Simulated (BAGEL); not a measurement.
# A workflow on singlet GeSiH4F+

We compute a single-point energy (singlet GeSiH4F+, HF/cc-pVDZ), then a single-point energy (doublet GeSiH4F, NEVPT2(3,3)/cc-pVDZ) of FGeH4Si. 

The results are computed with BAGEL 1.2.2.

### Step 1. The molecule

The species is GeSiH4F+ (7 atoms), meant as a singlet with charge +1. As SMILES of the parent species, `F[SiH][GeH3]`. The Ge3–H5 distance was set to 2.460 Å, away from the relaxed value. That shape belongs to the parent species and isn't relaxed for this state. At this shape a bond of the SMILES string is far longer than usual.

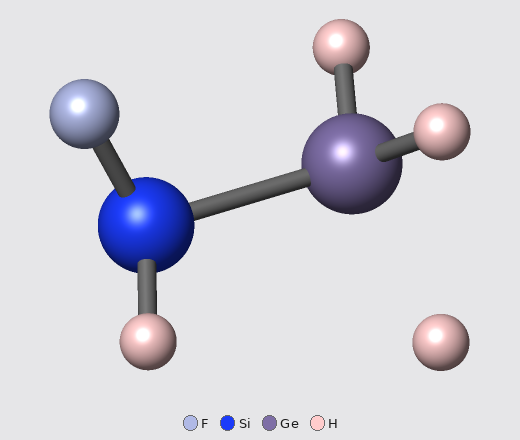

The structure, seen from a chosen angle (fluorine light blue, silicon blue, germanium purple, hydrogen pink).

### Step 2. A single-point energy at HF/cc-pVDZ (density fitting with svp-jkfit) (run 1)

File job.json:

```json
{ "bagel": [

{
  "title": "molecule",
  "basis": "cc-pvdz.json",
  "df_basis": "svp-jkfit",
  "angstrom": "true",
  "geometry": [
    { "atom": "F", "xyz": [      -0.801740,      -2.128675,       2.270128 ] },
    { "atom": "Si", "xyz": [      -0.853940,      -1.471575,       0.801228 ] },
    { "atom": "Ge", "xyz": [       0.360260,       0.582325,       0.779028 ] },
    { "atom": "H", "xyz": [      -0.298940,      -2.489775,      -0.141072 ] },
    { "atom": "H", "xyz": [       0.289700,       1.465200,      -1.516000 ] },
    { "atom": "H", "xyz": [      -0.304540,       1.593625,       1.723728 ] },
    { "atom": "H", "xyz": [       1.829160,       0.394425,       1.201028 ] }
  ]
},

{
  "title": "hf",
  "charge": 1
},

{
  "title": "print",
  "file": "orbitals.molden",
  "orbitals": "true"
}

]}
```

The basis set cc-pVDZ is read from a file made from the Basis Set Exchange's data (not shown).

On the command line:

```sh
$ BAGEL_NUM_THREADS=1 BAGEL job.json > job.out
```

The log of the run:

```text
* using 1 threads per process

  ===============================================================
  ===============================================================

  *** Geometry ***

  { "atom" : "F", "xyz" : [     -1.515069,     -4.022613,      4.289920 ] },
  { "atom" : "Si", "xyz" : [     -1.613713,     -2.780874,      1.514101 ] },
  { "atom" : "Ge", "xyz" : [      0.680793,      1.100435,      1.472150 ] },
  { "atom" : "H", "xyz" : [     -0.564915,     -4.704993,     -0.266587 ] },
  { "atom" : "H", "xyz" : [      0.547454,      2.768827,     -2.864825 ] },
  { "atom" : "H", "xyz" : [     -0.575497,      3.011515,      3.257374 ] },
  { "atom" : "H", "xyz" : [      3.456611,      0.745355,      2.269614 ] },

  Number of auxiliary basis functions:      543

  Since a DF basis is specified, we compute 2- and 3-index integrals:
    o Being stored without compression. Storage requirement is 0.027 GB

  Number of basis functions:       79
  Number of electrons      :       59

    * METHOD: MOLECULE                             0.35

  *** RHF ***

  === Nuclear Repulsion ===
   238.5768755385

      * DIIS with orbital gradients will be used.

  === RHF iteration (cc-pvdz.json) ===
      0      -2465.46521230          0.01343833           0.10
      1      -2465.56733323          0.00992063           0.09
      2      -2465.63380161          0.00124025           0.09
      3      -2465.63555185          0.00033989           0.09
      4      -2465.63566177          0.00008208           0.10
      5      -2465.63567228          0.00002562           0.10
      6      -2465.63567350          0.00000831           0.10
      7      -2465.63567365          0.00000304           0.10
      8      -2465.63567368          0.00000097           0.10
      9      -2465.63567368          0.00000031           0.09
     10      -2465.63567368          0.00000011           0.10
     11      -2465.63567368          0.00000004           0.09
     12      -2465.63567368          0.00000001           0.09
     13      -2465.63567368          0.00000000           0.09
    * SCF iteration converged.

    * Permanent dipole moment:
           (    0.981726,     0.784148,     0.849078) a.u.

    * METHOD: HF                                   1.60

    * METHOD: PRINT                                0.02

  ===============================================================
```

Run time: 2.1 s. Hardware: 1 thread of Arm Neoverse V1, shared host; peak memory 0.15 GiB.

### Step 3. Doublet neutral GeSiH4F: the energy at NEVPT2(3,3)/cc-pVDZ (density fitting with svp-jkfit) (run 2)

File input.json:

```json
{ "bagel": [

{
  "title": "molecule",
  "basis": "cc-pvdz.json",
  "df_basis": "svp-jkfit",
  "angstrom": "true",
  "geometry": [
    { "atom": "F", "xyz": [      -0.801740,      -2.128675,       2.270128 ] },
    { "atom": "Si", "xyz": [      -0.853940,      -1.471575,       0.801228 ] },
    { "atom": "Ge", "xyz": [       0.360260,       0.582325,       0.779028 ] },
    { "atom": "H", "xyz": [      -0.298940,      -2.489775,      -0.141072 ] },
    { "atom": "H", "xyz": [       0.289700,       1.465200,      -1.516000 ] },
    { "atom": "H", "xyz": [      -0.304540,       1.593625,       1.723728 ] },
    { "atom": "H", "xyz": [       1.829160,       0.394425,       1.201028 ] }
  ]
},

{ "title": "hf", "charge": 1 },

{
  "title": "casscf",
  "nstate": 1,
  "nact": 3,
  "nclosed": 28,
  "charge": 0,
  "nspin": 1,
  "active": [29, 30, 31],
  "maxiter": 200,
  "natocc": "true"
},

{
  "title": "nevpt2",
  "nstate": 1,
  "nact": 3,
  "nclosed": 28,
  "charge": 0,
  "nspin": 1,
  "active": [29, 30, 31],
  "maxiter": 200,
  "natocc": "true",
  "ncore": 15
},

{ "title": "print", "file": "orbitals.molden", "orbitals": "true" }

]}
```

The basis set cc-pVDZ is read from a file made from the Basis Set Exchange's data (not shown).

On the command line:

```sh
$ BAGEL_NUM_THREADS=1 BAGEL input.json > input.out
```

The log of the run:

```text
* using 1 threads per process

  ===============================================================
  ===============================================================

  *** Geometry ***

  { "atom" : "F", "xyz" : [     -1.515069,     -4.022613,      4.289920 ] },
  { "atom" : "Si", "xyz" : [     -1.613713,     -2.780874,      1.514101 ] },
  { "atom" : "Ge", "xyz" : [      0.680793,      1.100435,      1.472150 ] },
  { "atom" : "H", "xyz" : [     -0.564915,     -4.704993,     -0.266587 ] },
  { "atom" : "H", "xyz" : [      0.547454,      2.768827,     -2.864825 ] },
  { "atom" : "H", "xyz" : [     -0.575497,      3.011515,      3.257374 ] },
  { "atom" : "H", "xyz" : [      3.456611,      0.745355,      2.269614 ] },

  Number of auxiliary basis functions:      543

  Since a DF basis is specified, we compute 2- and 3-index integrals:
    o Being stored without compression. Storage requirement is 0.027 GB

  Number of basis functions:       79
  Number of electrons      :       59

    * METHOD: MOLECULE                             0.35

  *** RHF ***

  === Nuclear Repulsion ===
   238.5768755385

      * DIIS with orbital gradients will be used.

  === RHF iteration (cc-pvdz.json) ===
      0      -2465.46521230          0.01343833           0.10
      1      -2465.56733323          0.00992063           0.09
      2      -2465.63380161          0.00124025           0.10
      3      -2465.63555185          0.00033989           0.09
      4      -2465.63566177          0.00008208           0.09
      5      -2465.63567228          0.00002562           0.09
      6      -2465.63567350          0.00000831           0.09
      7      -2465.63567365          0.00000304           0.09
      8      -2465.63567368          0.00000097           0.09
      9      -2465.63567368          0.00000031           0.10
     10      -2465.63567368          0.00000011           0.09
     11      -2465.63567368          0.00000004           0.09
     12      -2465.63567368          0.00000001           0.09
     13      -2465.63567368          0.00000000           0.09
    * SCF iteration converged.

    * Permanent dipole moment:
           (    0.981726,     0.784148,     0.849078) a.u.

    * METHOD: HF                                   1.58

  ---------------------------
      CASSCF calculation
  ---------------------------

    ==== Active orbitals : =====
         Orbital 29
         Orbital 30
         Orbital 31
    ============================

    * nstate   :      1
    * nclosed  :     28
    * nact     :      3
    * nvirt    :     48
  === CASSCF iteration (cc-pvdz.json) ===

    * Using the second-order algorithm

      0  0     -2465.92545503     1.10e-02      0.03

      1  0     -2465.97900618     1.25e-03      0.51

      2  0     -2465.98108809     1.16e-04      0.52

      3  0     -2465.98109858     3.44e-05      0.55

      4  0     -2465.98109921     9.99e-06      0.52

      5  0     -2465.98109926     2.86e-06      0.61

      6  0     -2465.98109926     8.17e-07      0.51

      7  0     -2465.98109926     2.33e-07      0.53

      8  0     -2465.98109926     6.66e-08      0.47

      9  0     -2465.98109926     1.90e-08      0.44

     10  0     -2465.98109926     5.43e-09      0.43

    * Second-order optimization converged. *

     guess   0:   closed 1..                  open .1.

  === FCI iteration ===

      0  0     -2465.93884377     4.61e-02      0.00
      1  0     -2465.98081332     3.49e-03      0.00
      2  0     -2465.98108792     6.48e-04      0.00
      3  0     -2465.98109802     1.76e-04      0.00
      4  0     -2465.98109918     4.35e-05      0.00
      5  0     -2465.98109926     7.06e-06      0.00
      6  0     -2465.98109926     8.06e-07      0.00
      7  0 *   -2465.98109926     1.31e-15      0.00

     * ci vector, state   0, <S^2> = 0.7500
       2a.    -0.9563150382
       .a2    -0.2909370431

    * METHOD: CASSCF                               5.34

    * freezing 15 orbitals

  === DF-NEVPT2 calculation ===

    * 3-index integral transformation done
    * assembly done

      NEVPT2 correlation energy:   -0.3668958541      0.16

          (+0)     -0.3074743376
          (+0)'    -0.0082907160
          (+1)     -0.0154337871
          (+1)'    -0.0000854668
          (+2)     -0.0003317361
          (-1)     -0.0311367911
          (-1)'    -0.0002723691
          (-2)     -0.0038706501

      NEVPT2 total energy:       -2466.3479951173

    * METHOD: NEVPT2                               0.35

    * METHOD: PRINT                                0.02

  ===============================================================
```

It took 7.8 s on 1 thread of Arm Neoverse V1, shared host; peak memory 0.15 GiB.

### Step 4. Results

| quantity | value |
| --- | --- |
| run 1, HF/cc-pVDZ: total energy | -2465.63567 Eh |
| run 1, HF/cc-pVDZ: HOMO energy | -14.65 eV |
| run 1, HF/cc-pVDZ: LUMO energy | -7.28 eV |
| run 1, HF/cc-pVDZ: HOMO–LUMO gap | 7.37 eV |
| doublet neutral GeSiH4F: total energy | -2466.34800 Eh |
